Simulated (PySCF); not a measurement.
# C₂H₈BPS: core binding energies at several levels of theory, part 3 of 4

PySCF 2.14.0. Atoms count from 0. The steps go on from the part before.

## (7) Core holes by ΔSCF: HF, X2C

What the job is given:

```
{"job": {"kind": "xps", "xc": "HF"}, "charge": 0, "multiplicity": 1}
C      2.321188     0.013661     0.123882
S      0.950883    -1.102708     0.527745
B     -0.539239    -0.290541    -0.020319
C     -1.890977    -1.067528     0.190231
P     -0.490276     1.364781    -0.991233
H      2.311485     0.899534     0.774079
H      2.274908     0.326964    -0.928855
H      3.254081    -0.540724     0.290767
H     -1.761412    -2.097062     0.556122
H     -2.472783    -1.102710    -0.746112
H     -2.517458    -0.523153     0.917862
H      0.319362     2.142046    -0.114140
H     -1.738926     1.896296    -0.558601
```

With the program's defaults for keys left out, this is: delta-SCF UKS HF, pcX-2 on the ionised atom, pcseg-1 elsewhere, spin-free X2C.

Log:

```text
ground state, core basis on atom 0 (C), 149 functions
  cycle   1  E = -844.99537911  |g| = 3.86e-01
  cycle   2  E = -845.05543898  |g| = 1.53e-01
  cycle   3  E = -845.06308659  |g| = 5.12e-02
  cycle   4  E = -845.06439914  |g| = 7.50e-03
  cycle   5  E = -845.06444977  |g| = 2.31e-03
  cycle   6  E = -845.06445543  |g| = 7.06e-04
  cycle   7  E = -845.06445592  |g| = 1.92e-04
  E(ground) = -845.06445592 Eh
hole in C 1s of atom 0
  cycle   1  E = -833.79428959  |g| = 1.49e+00
  cycle   2  E = -834.12154961  |g| = 8.28e-01
  cycle   3  E = -834.35353972  |g| = 1.17e-01
  cycle   4  E = -834.36003286  |g| = 2.55e-02
  cycle   5  E = -834.36078890  |g| = 1.63e-02
  cycle   6  E = -834.36133550  |g| = 9.33e-03
  cycle   7  E = -834.36159686  |g| = 3.68e-03
  cycle   8  E = -834.36164000  |g| = 1.41e-03
  cycle   9  E = -834.36164594  |g| = 7.07e-04
  cycle  10  E = -834.36164763  |g| = 3.62e-04
  E(ion) = -834.36164763 Eh   <S^2> = 0.7995   hole on atom = 1.000   binding energy = 291.238 eV
ground state, core basis on atom 1 (S), 160 functions
  cycle   1  E = -845.20168186  |g| = 9.90e-02
  cycle   2  E = -845.20189343  |g| = 9.46e-03
  cycle   3  E = -845.20190649  |g| = 3.06e-03
  cycle   4  E = -845.20190896  |g| = 9.35e-04
  cycle   5  E = -845.20190941  |g| = 3.11e-04
  E(ground) = -845.20190941 Eh
hole in S 1s of atom 1
  cycle   1  E = -752.96220898  |g| = 5.05e+00
  cycle   2  E = -753.99572666  |g| = 1.15e+00
  cycle   3  E = -754.14292365  |g| = 1.35e-01
  cycle   4  E = -754.14859213  |g| = 2.66e-02
  cycle   5  E = -754.14891955  |g| = 5.43e-03
  cycle   6  E = -754.14895370  |g| = 2.55e-03
  cycle   7  E = -754.14896319  |g| = 1.25e-03
  cycle   8  E = -754.14896698  |g| = 5.79e-04
  cycle   9  E = -754.14896787  |g| = 2.73e-04
  E(ion) = -754.14896787 Eh   <S^2> = 0.7539   hole on atom = 1.000   binding energy = 2477.677 eV
hole in S 2p of atom 1
  cycle   1  E = -838.56704497  |g| = 1.49e+00
  cycle   2  E = -838.92990196  |g| = 5.54e-01
  cycle   3  E = -838.99572227  |g| = 3.60e-02
  cycle   4  E = -838.99669338  |g| = 1.51e-02
  cycle   5  E = -838.99691047  |g| = 7.16e-03
  cycle   6  E = -838.99700628  |g| = 3.96e-03
  cycle   7  E = -838.99704423  |g| = 1.87e-03
  cycle   8  E = -838.99705470  |g| = 6.86e-04
  cycle   9  E = -838.99705581  |g| = 2.95e-04
  E(ion) = -838.99705581 Eh   <S^2> = 0.7641   hole on atom = 1.001   binding energy = 168.843 eV
  2p3/2 = 168.432 eV   2p1/2 = 169.616 eV
ground state, core basis on atom 2 (B), 149 functions
  cycle   1  E = -845.05956163  |g| = 2.62e-02
  cycle   2  E = -845.05967757  |g| = 5.47e-03
  cycle   3  E = -845.05968688  |g| = 2.49e-03
  cycle   4  E = -845.05968905  |g| = 4.88e-04
  E(ground) = -845.05968905 Eh
hole in B 1s of atom 2
  cycle   1  E = -837.42624090  |g| = 1.17e+00
  cycle   2  E = -837.55562264  |g| = 7.92e-01
  cycle   3  E = -837.84168422  |g| = 1.79e-01
  cycle   4  E = -837.85958315  |g| = 2.96e-02
  cycle   5  E = -837.86075497  |g| = 1.66e-02
  cycle   6  E = -837.86156873  |g| = 1.23e-02
  cycle   7  E = -837.86260402  |g| = 1.34e-02
  cycle   8  E = -837.86263260  |g| = 1.35e-02
  cycle   9  E = -837.86232276  |g| = 1.20e-02
  cycle  10  E = -837.86258041  |g| = 9.23e-03
  cycle  11  E = -837.86351809  |g| = 8.62e-03
  cycle  12  E = -837.86385298  |g| = 7.71e-03
  cycle  13  E = -837.86476114  |g| = 7.96e-03
  cycle  14  E = -837.86531827  |g| = 6.99e-03
  cycle  15  E = -837.86549735  |g| = 7.73e-03
  cycle  16  E = -837.86554279  |g| = 7.06e-03
  cycle  17  E = -837.86639178  |g| = 5.62e-03
  cycle  18  E = -837.86638077  |g| = 4.16e-03
  cycle  19  E = -837.86661305  |g| = 4.31e-03
  cycle  20  E = -837.86661863  |g| = 2.59e-03
  cycle  21  E = -837.86667135  |g| = 1.16e-03
  cycle  22  E = -837.86666979  |g| = 7.10e-04
  cycle  23  E = -837.86666904  |g| = 3.90e-04
  E(ion) = -837.86666904 Eh   <S^2> = 1.2481   hole on atom = 1.000   binding energy = 195.732 eV
ground state, core basis on atom 3 (C), 149 functions
  cycle   1  E = -845.06220325  |g| = 2.29e-02
  cycle   2  E = -845.06224794  |g| = 3.15e-03
  cycle   3  E = -845.06225105  |g| = 1.34e-03
  cycle   4  E = -845.06225165  |g| = 2.85e-04
  E(ground) = -845.06225165 Eh
hole in C 1s of atom 3
  cycle   1  E = -833.84767175  |g| = 1.49e+00
  cycle   2  E = -834.21487269  |g| = 7.40e-01
  cycle   3  E = -834.39726771  |g| = 1.00e-01
  cycle   4  E = -834.40158827  |g| = 2.20e-02
  cycle   5  E = -834.40207919  |g| = 1.43e-02
  cycle   6  E = -834.40244910  |g| = 7.13e-03
  cycle   7  E = -834.40257593  |g| = 1.96e-03
  cycle   8  E = -834.40258394  |g| = 6.37e-04
  cycle   9  E = -834.40258470  |g| = 2.64e-04
  E(ion) = -834.40258470 Eh   <S^2> = 0.7829   hole on atom = 1.000   binding energy = 290.064 eV
ground state, core basis on atom 4 (P), 160 functions
  cycle   1  E = -845.15904753  |g| = 8.41e-02
  cycle   2  E = -845.15922097  |g| = 7.37e-03
  cycle   3  E = -845.15923056  |g| = 2.13e-03
  cycle   4  E = -845.15923199  |g| = 6.79e-04
  cycle   5  E = -845.15923229  |g| = 2.25e-04
  E(ground) = -845.15923229 Eh
hole in P 1s of atom 4
  cycle   1  E = -765.00749423  |g| = 4.68e+00
  cycle   2  E = -766.00105700  |g| = 1.07e+00
  cycle   3  E = -766.11997801  |g| = 1.03e-01
  cycle   4  E = -766.12302978  |g| = 1.95e-02
  cycle   5  E = -766.12323983  |g| = 5.36e-03
  cycle   6  E = -766.12327385  |g| = 2.69e-03
  cycle   7  E = -766.12328740  |g| = 1.60e-03
  cycle   8  E = -766.12329511  |g| = 7.61e-04
  cycle   9  E = -766.12329697  |g| = 3.12e-04
  E(ion) = -766.12329697 Eh   <S^2> = 0.7547   hole on atom = 1.000   binding energy = 2150.677 eV
hole in P 2p of atom 4
  cycle   1  E = -839.78978385  |g| = 1.34e+00
  cycle   2  E = -840.11878747  |g| = 4.62e-01
  cycle   3  E = -840.16133361  |g| = 3.16e-02
  cycle   4  E = -840.16202384  |g| = 1.40e-02
  cycle   5  E = -840.16221756  |g| = 7.21e-03
  cycle   6  E = -840.16232865  |g| = 4.09e-03
  cycle   7  E = -840.16237658  |g| = 1.96e-03
  cycle   8  E = -840.16238917  |g| = 7.07e-04
  cycle   9  E = -840.16239044  |g| = 2.74e-04
  E(ion) = -840.16239044 Eh   <S^2> = 0.7648   hole on atom = 1.002   binding energy = 135.971 eV
  2p3/2 = 135.678 eV   2p1/2 = 136.529 eV
```

Run time: 30 s. Hardware: 1 thread of Arm Neoverse V2, shared host; peak memory 0.69 GiB.

The holes in one table. −ε is the ground-state orbital energy:

| hole | stands for | environment | ΔSCF (eV; 2p as the shell's mean) | −ε (eV) | ⟨S²⟩ |
| --- | --- | --- | --- | --- | --- |
| C1s on C0 | C0 | methyl carbon bonded to S | 291.24 | 306.7 | 0.800 |
| S1s on S1 | S1 | sulfur bonded to C, B | 2477.68 | 2510.0 | 0.754 |
| S2p on S1 | S1 | sulfur bonded to C, B | 168.83 | 180.5 | 0.764 |
| B1s on B2 | B2 | boron bonded to C, P, S | 195.73 (doubtful) | 207.7 | 1.248 |
| C1s on C3 | C3 | methyl carbon bonded to B | 290.06 | 305.2 | 0.783 |
| P1s on P4 | P4 | phosphorus bonded to B, 2 H | 2150.68 | 2181.0 | 0.755 |
| P2p on P4 | P4 | phosphorus bonded to B, 2 H | 135.96 | 146.1 | 0.765 |

Doubtful: the ion did not converge, its hole moved, or its ⟨S²⟩ is well above 0.75.

With the spin-orbit splitting: S1 2p3/2 168.43, 2p1/2 169.62 eV; P4 2p3/2 135.68, 2p1/2 136.53 eV. The table gives each 2p level as the mean over the whole 2p shell (two parts 2p3/2, one part 2p1/2), which differs a little from the single hole in the log.

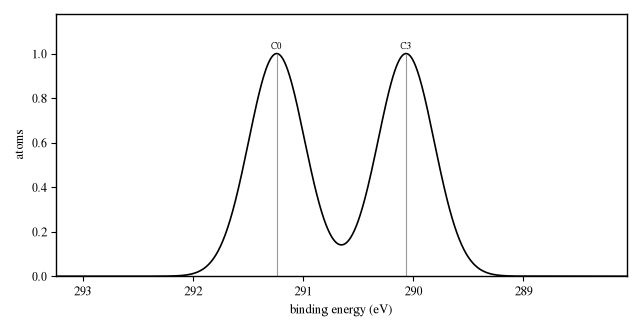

The C1s photoelectron lines, weighted by the number of atoms. Lines are broadened to a width of 0.60 eV (Gaussian).

## (8) X-ray photoelectron lines: SCAN, X2C

Same as in step 7 but for these lines:

```diff
@@ -1,2 +1,2 @@
-{"job": {"kind": "xps", "xc": "HF"}, "charge": 0, "multiplicity": 1}
+{"job": {"kind": "xps", "basis": "pcX-1"}, "charge": 0, "multiplicity": 1}
 C      2.321188     0.013661     0.123882
```

With the program's defaults for keys left out, this is: delta-SCF UKS SCAN, pcX-1 on the ionised atom, pcseg-1 elsewhere, spin-free X2C.

Log:

```text
ground state, core basis on atom 0 (C), 128 functions
  cycle   1  E = -847.06846384  |g| = 4.37e-01
  cycle   2  E = -847.04035091  |g| = 5.32e-01
  cycle   3  E = -847.12322277  |g| = 6.49e-02
  cycle   4  E = -847.12426229  |g| = 3.51e-02
  cycle   5  E = -847.12465116  |g| = 9.01e-03
  cycle   6  E = -847.12467649  |g| = 2.35e-03
  cycle   7  E = -847.12467758  |g| = 9.10e-04
  cycle   8  E = -847.12467811  |g| = 1.92e-04
  E(ground) = -847.16528288 Eh
hole in C 1s of atom 0
  cycle   1  E = -835.84531581  |g| = 1.50e+00
  cycle   2  E = -834.41217003  |g| = 2.10e+00
  cycle   3  E = -836.18382892  |g| = 5.91e-01
  cycle   4  E = -836.32677571  |g| = 3.61e-01
  cycle   5  E = -836.41318352  |g| = 8.35e-02
  cycle   6  E = -836.41614449  |g| = 3.39e-02
  cycle   7  E = -836.41695424  |g| = 1.06e-02
  cycle   8  E = -836.41703343  |g| = 3.34e-03
  cycle   9  E = -836.41704440  |g| = 1.37e-03
  cycle  10  E = -836.41704728  |g| = 7.40e-04
  cycle  11  E = -836.41704822  |g| = 3.19e-04
  E(ion) = -836.45874333 Eh   <S^2> = 0.7732   hole on atom = 1.000   binding energy = 291.340 eV
ground state, core basis on atom 1 (S), 140 functions
  cycle   1  E = -847.27032261  |g| = 2.63e-01
  cycle   2  E = -847.26975923  |g| = 6.58e-02
  cycle   3  E = -847.26877848  |g| = 8.92e-02
  cycle   4  E = -847.27098761  |g| = 4.94e-03
  cycle   5  E = -847.27099186  |g| = 2.48e-03
  cycle   6  E = -847.27099297  |g| = 4.93e-04
  E(ground) = -847.29662385 Eh
hole in S 1s of atom 1
  cycle   1  E = -755.03132937  |g| = 5.08e+00
  cycle   2  E = -754.09995934  |g| = 2.45e+00
  cycle   3  E = -747.90303312  |g| = 2.86e+00
  cycle   4  E = -756.23487864  |g| = 2.08e-01
  cycle   5  E = -756.23637660  |g| = 1.71e-01
  cycle   6  E = -756.25320971  |g| = 4.05e-02
  cycle   7  E = -756.25402027  |g| = 1.26e-02
  cycle   8  E = -756.25411810  |g| = 3.79e-03
  cycle   9  E = -756.25412469  |g| = 1.82e-03
  cycle  10  E = -756.25412792  |g| = 5.49e-04
  cycle  11  E = -756.25412817  |g| = 2.67e-04
  E(ion) = -756.27222705 Eh   <S^2> = 0.7515   hole on atom = 1.000   binding energy = 2476.900 eV
hole in S 2p of atom 1
  cycle   1  E = -840.58074631  |g| = 1.51e+00
  cycle   2  E = -839.75691869  |g| = 1.58e+00
  cycle   3  E = -840.77933123  |g| = 5.78e-01
  cycle   4  E = -841.02190015  |g| = 1.05e-01
  cycle   5  E = -841.02481873  |g| = 7.54e-02
  cycle   6  E = -841.02784364  |g| = 2.34e-02
  cycle   7  E = -841.02811733  |g| = 1.14e-02
  cycle   8  E = -841.02821204  |g| = 3.17e-03
  cycle   9  E = -841.02821970  |g| = 1.52e-03
  cycle  10  E = -841.02822041  |g| = 6.47e-04
  cycle  11  E = -841.02822081  |g| = 2.37e-04
  E(ion) = -841.06106538 Eh   <S^2> = 0.7548   hole on atom = 1.001   binding energy = 169.678 eV
  2p3/2 = 169.111 eV   2p1/2 = 170.344 eV
ground state, core basis on atom 2 (B), 128 functions
  cycle   1  E = -847.12208498  |g| = 3.67e-02
  cycle   2  E = -847.12166698  |g| = 4.62e-02
  cycle   3  E = -847.12236788  |g| = 7.52e-03
  cycle   4  E = -847.12238214  |g| = 3.59e-03
  cycle   5  E = -847.12238779  |g| = 8.36e-04
  cycle   6  E = -847.12238664  |g| = 2.10e-04
  E(ground) = -847.16473160 Eh
hole in B 1s of atom 2
  cycle   1  E = -839.49673892  |g| = 1.18e+00
  cycle   2  E = -837.80589299  |g| = 2.03e+00
  cycle   3  E = -839.78807222  |g| = 4.64e-01
  cycle   4  E = -839.81976109  |g| = 4.05e-01
  cycle   5  E = -839.91024996  |g| = 1.71e-01
  cycle   6  E = -839.93455087  |g| = 4.41e-02
  cycle   7  E = -839.93608342  |g| = 1.76e-02
  cycle   8  E = -839.93636879  |g| = 7.16e-03
  cycle   9  E = -839.93644337  |g| = 4.57e-03
  cycle  10  E = -839.93647187  |g| = 2.60e-03
  cycle  11  E = -839.93648260  |g| = 1.08e-03
  cycle  12  E = -839.93648246  |g| = 3.20e-04
  E(ion) = -839.98083260 Eh   <S^2> = 0.8415   hole on atom = 1.000   binding energy = 195.484 eV
ground state, core basis on atom 3 (C), 128 functions
  cycle   1  E = -847.12473769  |g| = 2.95e-02
  cycle   2  E = -847.12453260  |g| = 3.76e-02
  cycle   3  E = -847.12489220  |g| = 6.37e-03
  cycle   4  E = -847.12489588  |g| = 5.11e-03
  cycle   5  E = -847.12490560  |g| = 2.81e-04
  E(ground) = -847.16592730 Eh
hole in C 1s of atom 3
  cycle   1  E = -835.90297230  |g| = 1.50e+00
  cycle   2  E = -835.24931500  |g| = 1.74e+00
  cycle   3  E = -836.36135185  |g| = 4.24e-01
  cycle   4  E = -836.38169576  |g| = 3.54e-01
  cycle   5  E = -836.46261922  |g| = 5.46e-02
  cycle   6  E = -836.46384091  |g| = 3.30e-02
  cycle   7  E = -836.46463492  |g| = 6.20e-03
  cycle   8  E = -836.46466276  |g| = 2.98e-03
  cycle   9  E = -836.46466868  |g| = 9.55e-04
  cycle  10  E = -836.46466942  |g| = 4.06e-04
  E(ion) = -836.50463890 Eh   <S^2> = 0.7667   hole on atom = 1.000   binding energy = 290.108 eV
ground state, core basis on atom 4 (P), 140 functions
  cycle   1  E = -847.23988030  |g| = 2.15e-01
  cycle   2  E = -847.23951210  |g| = 5.56e-02
  cycle   3  E = -847.23906195  |g| = 6.86e-02
  cycle   4  E = -847.24044588  |g| = 8.19e-03
  cycle   5  E = -847.24046426  |g| = 4.02e-03
  cycle   6  E = -847.24046938  |g| = 5.71e-04
  cycle   7  E = -847.24046988  |g| = 1.32e-04
  E(ground) = -847.25093008 Eh
hole in P 1s of atom 4
  cycle   1  E = -767.09171063  |g| = 4.71e+00
  cycle   2  E = -765.77185915  |g| = 2.42e+00
  cycle   3  E = -761.06189374  |g| = 2.40e+00
  cycle   4  E = -768.18391138  |g| = 3.15e-01
  cycle   5  E = -768.17000214  |g| = 3.39e-01
  cycle   6  E = -768.23495802  |g| = 7.78e-02
  cycle   7  E = -768.23835233  |g| = 2.92e-02
  cycle   8  E = -768.23884801  |g| = 9.76e-03
  cycle   9  E = -768.23890714  |g| = 2.10e-03
  cycle  10  E = -768.23890873  |g| = 6.94e-04
  cycle  11  E = -768.23890945  |g| = 2.73e-04
  E(ion) = -768.25104036 Eh   <S^2> = 0.7519   hole on atom = 1.000   binding energy = 2149.696 eV
hole in P 2p of atom 4
  cycle   1  E = -841.82522338  |g| = 1.38e+00
  cycle   2  E = -841.58083691  |g| = 1.25e+00
  cycle   3  E = -842.08564097  |g| = 4.19e-01
  cycle   4  E = -842.19217404  |g| = 1.85e-01
  cycle   5  E = -842.21022292  |g| = 7.90e-02
  cycle   6  E = -842.21410623  |g| = 2.09e-02
  cycle   7  E = -842.21434575  |g| = 7.59e-03
  cycle   8  E = -842.21437528  |g| = 2.89e-03
  cycle   9  E = -842.21438140  |g| = 7.16e-04
  cycle  10  E = -842.21438061  |g| = 3.58e-04
  E(ion) = -842.23508609 Eh   <S^2> = 0.7529   hole on atom = 1.002   binding energy = 136.488 eV
  2p3/2 = 136.264 eV   2p1/2 = 137.152 eV
```

Run time: 32 s. Hardware: 1 thread of Arm Neoverse V2, shared host; peak memory 0.6 GiB.

The holes in one table. −ε is the ground-state orbital energy:

| hole | stands for | environment | ΔSCF (eV; 2p as the shell's mean) | −ε (eV) | ⟨S²⟩ |
| --- | --- | --- | --- | --- | --- |
| C1s on C0 | C0 | methyl carbon bonded to S | 291.34 | 274.6 | 0.773 |
| S1s on S1 | S1 | sulfur bonded to C, B | 2476.90 | 2415.0 | 0.751 |
| S2p on S1 | S1 | sulfur bonded to C, B | 169.52 | 158.2 | 0.755 |
| B1s on B2 | B2 | boron bonded to C, P, S | 195.48 | 180.5 | 0.841 |
| C1s on C3 | C3 | methyl carbon bonded to B | 290.11 | 273.0 | 0.767 |
| P1s on P4 | P4 | phosphorus bonded to B, 2 H | 2149.70 | 2092.5 | 0.752 |
| P2p on P4 | P4 | phosphorus bonded to B, 2 H | 136.56 | 125.5 | 0.753 |

With the spin-orbit splitting: S1 2p3/2 169.11, 2p1/2 170.34 eV; P4 2p3/2 136.26, 2p1/2 137.15 eV. The table gives each 2p level as the mean over the whole 2p shell (two parts 2p3/2, one part 2p1/2), which differs a little from the single hole in the log.

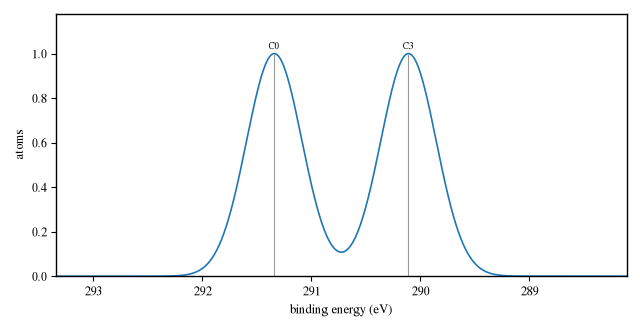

The C1s photoelectron lines, weighted by the number of atoms. Lines are broadened to a width of 0.60 eV (Gaussian).

[end of part 3 of 4]
